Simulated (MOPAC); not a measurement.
# C7H14O2 (SMILES CCOC(=O)C(C)(C)C): PM6-D3

Aim: the adiabatic ionisation energy of C7H14O2 at PM6-D3, from 2 runs. 

The calculation is run with MOPAC 23.2.5.

19 further runs of the same task are left out: 4 that didn't finish, 15 set aside as unsound or not needed.

### 1 The molecule

C7H14O2 has 23 atoms, charge 0, and is taken as a singlet. SMILES: `CCOC(=O)C(C)(C)C`. All atoms were displaced at random from a relaxed shape. The run starts from this shape.

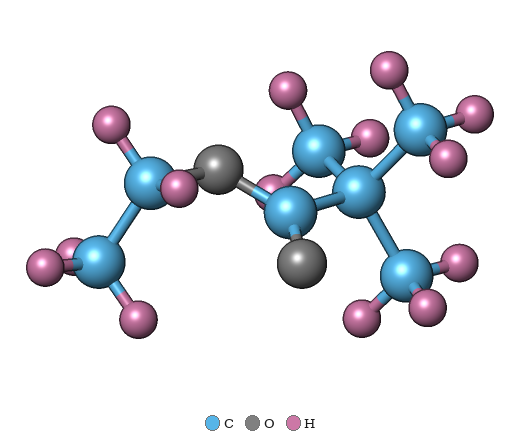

Viewed from a chosen angle; carbon blue, oxygen grey, hydrogen pink.

### 2 A geometry optimisation at PM6-D3

input.mop

```
ef precise charge=0 disp gradients gnorm=0.01 cycles=300 pm6-d3 aux(precision=6) t=10m threads=1
optimise of C7H14O2

C 1.483191 1 -1.022097 1 -2.675094 1
C 1.024757 1 -1.791641 1 -1.456496 1
O 0.069541 1 -1.024865 1 -0.703717 1
C 0.525936 1 -0.135849 1 0.150248 1
O 1.726881 1 0.070020 1 0.323526 1
C -0.568673 1 0.601748 1 0.917858 1
C -1.912691 1 0.491470 1 0.199910 1
C -0.623978 1 -0.074129 1 2.283285 1
C -0.162080 1 2.086567 1 1.076335 1
H 0.639832 1 -0.737776 1 -3.282112 1
H 2.160227 1 -1.668710 1 -3.253301 1
H 2.035391 1 -0.129118 1 -2.372302 1
H 1.841358 1 -2.037185 1 -0.803572 1
H 0.495541 1 -2.708658 1 -1.738582 1
H -2.653393 1 1.036231 1 0.782308 1
H -2.216386 1 -0.554366 1 0.134827 1
H -1.839067 1 0.908024 1 -0.770168 1
H 0.347853 1 -0.011622 1 2.790538 1
H -1.362769 1 0.442702 1 2.930514 1
H -0.919157 1 -1.110172 1 2.206885 1
H 0.854305 1 2.133756 1 1.475623 1
H -0.137983 1 2.547105 1 0.097545 1
H -0.838191 1 2.602510 1 1.702792 1
```

Command:

```sh
$ mopac input.mop
```

input.out:

```text
MOPAC v23.2.5
PM6-D3 CALCULATION RESULTS
[...]
 *  GNORM      - EXIT WHEN GRADIENT NORM DROPS BELOW 0.010
[...]
           Empirical Formula: C7 H14 O2  =    23 atoms
      MOLECULAR POINT GROUP   :   C1
[...]
 CYCLE:     1 TIME:   0.031 TIME LEFT: 10.00M  GRAD.:   117.095 HEAT: -121.3237
[...]
 CYCLE:   174 TIME:   0.008 TIME LEFT:  9.96M  GRAD.:     0.010 HEAT: -127.3401
[...]
     SCF FIELD WAS ACHIEVED
[...]
                              SUM =       -127.34007 KCAL/MOL = FINAL HEAT OF FORMATION
          TOTAL ENERGY            =      -1632.01638 EV
          ELECTRONIC ENERGY       =      -8376.27548 EV
          CORE-CORE REPULSION     =       6744.25909 EV
          COSMO AREA              =        179.26 SQUARE ANGSTROMS
          COSMO VOLUME            =        184.08 CUBIC ANGSTROMS
          GRADIENT NORM           =          0.00973          =       0.00203 PER ATOM
          IONIZATION POTENTIAL    =         10.441373 EV
          HOMO LUMO ENERGIES (EV) =        -10.441  0.965
          NO. OF FILLED LEVELS    =         27
          MOLECULAR WEIGHT        =        130.1864         POINT GROUP:  C1
[...]
              NET ATOMIC CHARGES AND DIPOLE CONTRIBUTIONS
  ATOM NO.   TYPE          CHARGE      No. of ELECS.   s-Pop       p-Pop
    1          C          -0.525227        4.5252     1.08968     3.43555
    2          C           0.052938        3.9471     1.10139     2.84567
    3          O          -0.474144        6.4741     1.84822     4.62592
    4          C           0.575470        3.4245     1.13491     2.28962
    5          O          -0.523028        6.5230     1.84993     4.67310
    6          C           0.159212        3.8408     1.08436     2.75643
    7          C          -0.509579        4.5096     1.09110     3.41848
    8          C          -0.509490        4.5095     1.09101     3.41848
    9          C          -0.511206        4.5112     1.09095     3.42025
   10          H           0.166696        0.8333     0.83330
   11          H           0.162271        0.8377     0.83773
   12          H           0.181232        0.8188     0.81877
[...]
 DIPOLE           X         Y         Z       TOTAL
 POINT-CHG.    -1.854    -0.913     0.253     2.082
 HYBRID         0.098     0.078    -0.130     0.181
 SUM           -1.756    -0.835     0.123     1.948
[...]
 * JOB ENDED NORMALLY *
[...]
```

Wall time 2.6 s (1 thread of AMD EPYC 7R43 (Zen 3), shared host).

The path in brief:

| step | energy from the first frame kept (eV) | largest force (eV/Å) |
| --- | --- | --- |
| 0 | 0.0000 | 3.3283 |
| 7 | -0.2299 | 0.5312 |
| 14 | -0.2434 | 0.1011 |
| 21 | -0.2471 | 0.0590 |
| 28 | -0.2506 | 0.0368 |
| 35 | -0.2514 | 0.0116 |
| 42 | -0.2518 | 0.0141 |
| 49 | -0.2525 | 0.0085 |
| 56 | -0.2527 | 0.0063 |
| 63 | -0.2528 | 0.0062 |
| 70 | -0.2530 | 0.0101 |
| 77 | -0.2532 | 0.0103 |
| 84 | -0.2537 | 0.1016 |
| 91 | -0.2541 | 0.0316 |
| 98 | -0.2554 | 0.1498 |
| 105 | -0.2566 | 0.0403 |
| 112 | -0.2574 | 0.0648 |
| 119 | -0.2586 | 0.0596 |
| 126 | -0.2603 | 0.0464 |
| 133 | -0.2608 | 0.0143 |
| 140 | -0.2608 | 0.0054 |
| 147 | -0.2609 | 0.0123 |
| 154 | -0.2609 | 0.0036 |
| 161 | -0.2609 | 0.0010 |
| 168 | -0.2609 | 0.0003 |
| 173 | -0.2609 | 0.0002 |

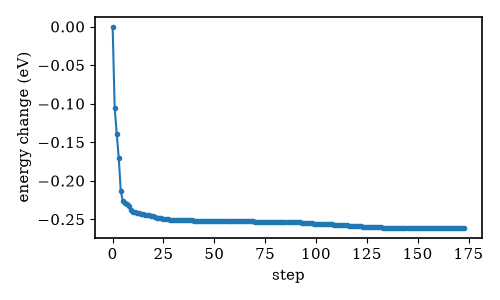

Energy along the run.

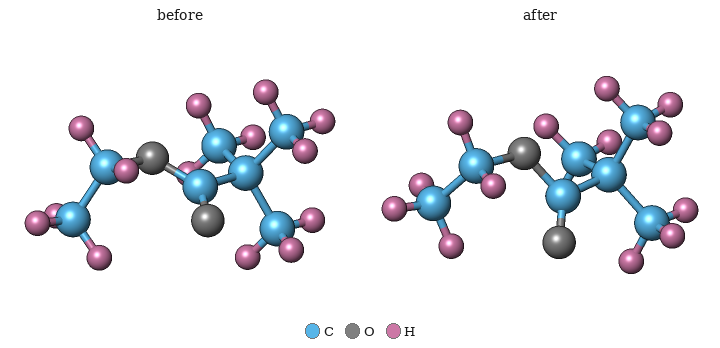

Before and after, at one scale.

After the run. Some bond lengths: C1–C2 1.515 Å, C2–O3 1.461 Å, O3–C4 1.377 Å, C4–O5 1.208 Å, C4–C6 1.543 Å, C6–C7 1.533 Å, C6–C8 1.533 Å, C6–C9 1.532 Å, C1–H10 1.097 Å, C1–H11 1.095 Å, C1–H12 1.102 Å, C2–H13 1.105 Å, C2–H14 1.105 Å, C7–H15 1.096 Å, C7–H16 1.099 Å, C7–H17 1.096 Å. Some angles: C1–C2–O3 109.8°, C2–O3–C4 118.1°, O3–C4–O5 121.5°, O3–C4–C6 109.6°, O5–C4–C6 128.9°, C4–C6–C7 107.8°, C4–C6–C8 108.1°, C4–C6–C9 107.8°, C7–C6–C8 111.2°, C7–C6–C9 110.9°.

### 3 The doublet cation: a structure relaxation at PM6-D3

job.mop

```
PM6-D3 CYCLES=300 UHF CHARGE=1 DISP DOUBLET GNORM=0.05 AUX(PRECISION=9) THREADS=1
C7H14O2

C 1.208233 1 -1.281350 1 -2.628717 1
C 1.225682 1 -1.883385 1 -1.238310 1
O 0.271390 1 -1.181779 1 -0.382495 1
C 0.606161 1 0.077062 1 0.064987 1
O 1.667523 1 0.583997 1 -0.210396 1
C -0.547507 1 0.646654 1 0.916106 1
C -1.788241 1 0.743202 1 0.021003 1
C -0.786485 1 -0.305804 1 2.092906 1
C -0.123982 1 2.032312 1 1.413396 1
H 0.187956 1 -1.220405 1 -3.026763 1
H 1.812090 1 -1.867656 1 -3.329879 1
H 1.613747 1 -0.257245 1 -2.614243 1
H 2.223617 1 -1.829818 1 -0.767408 1
H 0.824708 1 -2.912056 1 -1.201445 1
H -2.651400 1 1.115407 1 0.583704 1
H -2.057020 1 -0.240074 1 -0.389831 1
H -1.629526 1 1.422251 1 -0.824428 1
H 0.095865 1 -0.386748 1 2.737917 1
H -1.618372 1 0.039885 1 2.716409 1
H -1.032561 1 -1.317168 1 1.740299 1
H 0.789382 1 1.981478 1 2.020242 1
H 0.095237 1 2.710873 1 0.578728 1
H -0.908465 1 2.491096 1 2.023462 1
```

Command:

```sh
$ mopac job.mop
```

job.out:

```text
MOPAC v23.2.5
PM6-D3 CALCULATION RESULTS
[...]
 *  GNORM      - EXIT WHEN GRADIENT NORM DROPS BELOW 0.050
[...]
           Empirical Formula: C7 H14 O2  =    23 atoms
      MOLECULAR POINT GROUP   :   C1
[...]
 CYCLE:     1 TIME:   0.062 TIME LEFT:  2.00D  GRAD.:   129.525 HEAT:  98.24122
[...]
 CYCLE:   164 TIME:   0.008 TIME LEFT:  2.00D  GRAD.:     0.071 HEAT:  77.90466
[...]
     SCF FIELD WAS ACHIEVED
[...]
                              SUM =         77.90466 KCAL/MOL = FINAL HEAT OF FORMATION
          TOTAL ENERGY            =      -1623.15419 EV
          ELECTRONIC ENERGY       =      -7950.76411 EV
          CORE-CORE REPULSION     =       6327.60992 EV
          COSMO AREA              =        189.29 SQUARE ANGSTROMS
          COSMO VOLUME            =        190.67 CUBIC ANGSTROMS
          GRADIENT NORM           =          0.07131          =       0.01487 PER ATOM
          IONIZATION POTENTIAL    =         13.173449 EV
          ALPHA SOMO LUMO (EV)    =        -13.173 -5.929
          BETA  SOMO LUMO (EV)    =        -15.065 -5.941
          NO. OF ALPHA ELECTRONS  =         27
          NO. OF BETA  ELECTRONS  =         26
          MOLECULAR WEIGHT        =        130.1864         POINT GROUP:  C1
[...]
              NET ATOMIC CHARGES AND DIPOLE CONTRIBUTIONS
  ATOM NO.   TYPE          CHARGE      No. of ELECS.   s-Pop       p-Pop
    1          C          -0.542189        4.5422     1.08918     3.45301
    2          C           0.033055        3.9669     1.12095     2.84600
    3          O          -0.398887        6.3989     1.83316     4.56573
    4          C           0.341800        3.6582     1.26830     2.38990
    5          O          -0.292953        6.2930     1.83705     4.45591
    6          C           0.761784        3.2382     1.13970     2.09851
    7          C          -0.690635        4.6906     1.10363     3.58700
    8          C          -0.690505        4.6905     1.10392     3.58659
    9          C          -0.691416        4.6914     1.10375     3.58767
   10          H           0.180598        0.8194     0.81940
   11          H           0.197800        0.8022     0.80220
   12          H           0.186274        0.8137     0.81373
[...]
 DIPOLE           X         Y         Z       TOTAL
 POINT-CHG.    -5.357     1.278     4.818     7.317
 HYBRID         0.537    -0.136    -0.635     0.843
 SUM           -4.820     1.142     4.183     6.483
[...]
                    (S**2)  =    0.757633
[...]
 * JOB ENDED NORMALLY *
[...]
```

It took 2.6 s on 1 thread of AMD EPYC 7R43 (Zen 3), shared host.

The path in brief:

| step | energy from the first frame kept (eV) | largest force (eV/Å) |
| --- | --- | --- |
| 0 | 0.0000 | 3.5378 |
| 7 | -0.4898 | 0.7554 |
| 14 | -0.6387 | 0.4453 |
| 21 | -0.7484 | 0.2975 |
| 28 | -0.7903 | 0.1370 |
| 35 | -0.7995 | 0.0345 |
| 42 | -0.8060 | 0.0899 |
| 49 | -0.8294 | 0.2276 |
| 56 | -0.8490 | 0.0766 |
| 63 | -0.8625 | 0.0777 |
| 70 | -0.8726 | 0.1549 |
| 77 | -0.8763 | 0.0233 |
| 84 | -0.8772 | 0.0201 |
| 91 | -0.8790 | 0.0283 |
| 98 | -0.8807 | 0.0095 |
| 105 | -0.8808 | 0.0077 |
| 112 | -0.8810 | 0.0471 |
| 119 | -0.8818 | 0.0115 |
| 126 | -0.8818 | 0.0134 |
| 133 | -0.8818 | 0.0022 |
| 140 | -0.8818 | 0.0036 |
| 147 | -0.8818 | 0.0018 |
| 154 | -0.8819 | 0.0034 |
| 161 | -0.8819 | 0.0031 |
| 163 | -0.8819 | 0.0013 |

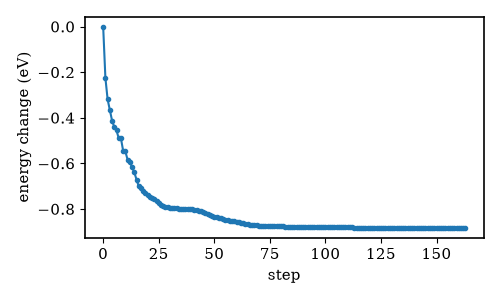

Energy along the run.

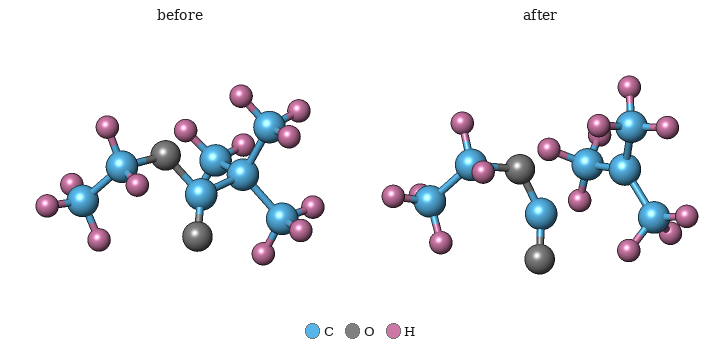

Before and after, at one scale.

After the run. Some bond lengths: C1–C2 1.502 Å, C2–O3 1.502 Å, O3–C4 1.294 Å, C4–O5 1.170 Å, C6–C7 1.455 Å, C6–C8 1.451 Å, C6–C9 1.450 Å, C1–H10 1.099 Å, C1–H11 1.105 Å, C1–H12 1.102 Å, C2–H13 1.103 Å, C2–H14 1.106 Å, C7–H15 1.117 Å, C7–H16 1.118 Å, C7–H17 1.109 Å, C8–H18 1.109 Å. Some angles: C1–C2–O3 111.0°, C2–O3–C4 121.5°, O3–C4–O5 148.3°, C7–C6–C8 119.2°, C7–C6–C9 119.9°, C8–C6–C9 120.9°, C1–C2–H13 114.0°, C1–C2–H14 114.2°, O3–C2–H13 105.7°, O3–C2–H14 99.4°.

### 4 Results

At PM6-D3:

| quantity | value |
| --- | --- |
| run 1, PM6-D3: total energy at the end | -59.97550 Eh |
| run 1, PM6-D3: dipole moment | 1.95 D |
| run 1, PM6-D3: HOMO energy | -10.44 eV |
| run 1, PM6-D3: LUMO energy | 0.96 eV |
| run 1, PM6-D3: HOMO–LUMO gap | 11.41 eV |
| run 1, PM6-D3: dispersion energy | -28.78 kJ/mol |
| run 1, PM6-D3: heat of formation | -127.3 kcal/mol |
| doublet cation: total energy at the end | -59.64982 Eh |
| doublet cation: HOMO energy (over α and β) | -13.17 eV |
| doublet cation: LUMO energy (over α and β) | -5.94 eV |
| doublet cation: dispersion energy | -25.12 kJ/mol |
| doublet cation: heat of formation | 77.9 kcal/mol |
| doublet cation: ⟨S²⟩ | 0.758 |
| adiabatic ionisation energy (to the doublet cation, no zero-point term) | 8.900 eV |

**Reading.** The adiabatic ionisation energy (to the doublet cation, no zero-point term) is 8.90 eV (859 kJ/mol). The second species lost a bond as it relaxed, so this leads to another structure. The optimisation (run 1, PM6-D3) took 173 steps and changed the energy by -0.261 eV. The optimisation (doublet cation) took 163 steps and changed the energy by -0.882 eV. Bonds broke or formed on the way.
